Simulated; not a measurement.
GaH6P (Ga(PH3)H3)

Input

```
crystal:
  periodic: [false, false, false]
  atoms:
    - {symbol: Ga, position_ang: [-0.005123, 0.010980, -1.450052]}
    - {symbol: P, position_ang: [0.001957, -0.003456, 1.072656]}
    - {symbol: H, position_ang: [0.693455, 1.008728, 1.769680]}
    - {symbol: H, position_ang: [0.546273, -1.117894, 1.743474]}
    - {symbol: H, position_ang: [-1.222254, 0.072172, 1.768408]}
    - {symbol: H, position_ang: [1.560545, -0.016768, -1.634468]}
    - {symbol: H, position_ang: [-0.765231, 1.379072, -1.637245]}
    - {symbol: H, position_ang: [-0.809632, -1.332834, -1.632453]}
basis:
  gaussian: {orbitals: def2-TZVP, initial_orbitals: start.molden}
hamiltonian: {xc: pbe0, dispersion: d4}
output: {forces: true, orbitals: {seedname: orbitals}}
```

Launched as:

```sh
dft run in.yaml --threads 4 --pin off --events-out ev --progress --plain --max-ram 3916MiB
```

Geometry: PBE0-D4/def2-TZVP.

Method: RKS PBE0-D4/def2-TZVP.

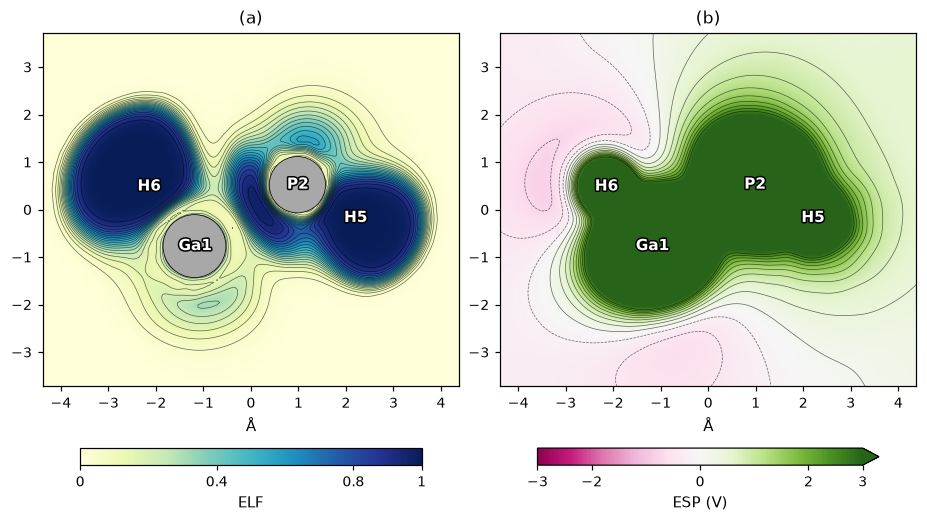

Figure 1. (a) ELF; (b) electrostatic potential on the plane of atoms P2, Ga1 and H6. Grey discs cover the atomic cores in the ELF map.

### Interpret the plot.

- Atoms in the plane: Ga, P and H.
- Ga–P (2.52 Å): the ELF peaks at about 0.95 between the atoms; a shared electron pair.
- P–H (1.41 Å): the ELF climbs to about 1 towards the hydrogen, as it does in any bond to H.
- Ga–H (1.58 Å): the ELF climbs to about 1 towards the hydrogen.
- In this plane, outside the dense part of the molecule, the potential is most negative (−0.8 V) near H6.

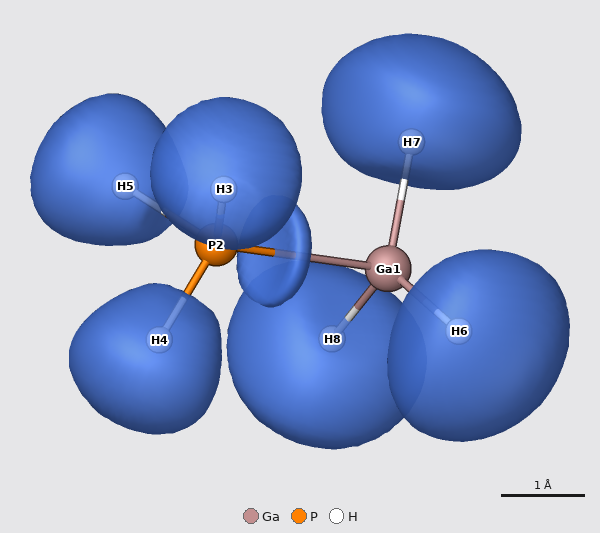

Figure 2. Isosurface of the electron localisation function at 0.9 (blue), seen at a tilt. Only the valence region is drawn (cores and ρ < 0.01 e/Å³ removed).

### Identify the bonds, lone pairs and shells in this picture.

At this value the surface marks out six regions around hydrogen nuclei and one lobe of the valence shell of P pointing towards Ga (polar bonds).

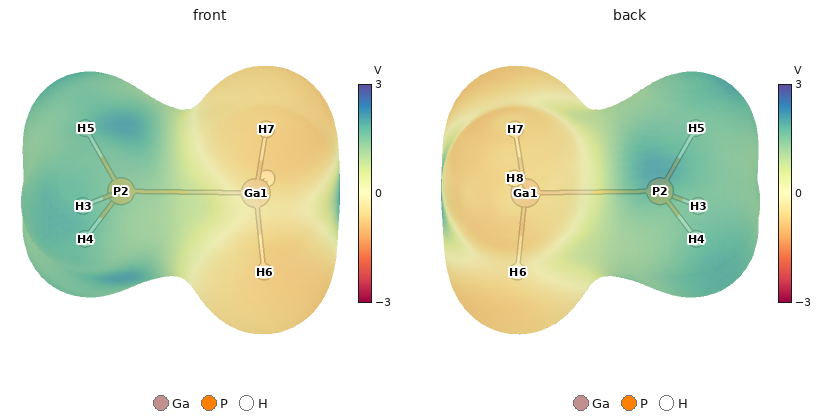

Figure 3. The molecular electrostatic potential painted on the density surface at 0.004 e/bohr³, seen from the front and from behind; red is negative and blue positive.

### Where is the surface potential most negative and most positive?

The most negative region (about −0.8 V) lies over H6, H7 and H8, the most positive (about +2.1 V) over Ga1 and P2.

Run time: the PBE0-D4/def2-TZVP single point behind this (8 atoms in its input) took 1 s of wall time on 4 threads of Arm Neoverse V2. The host was shared with other jobs. The program was a development build.
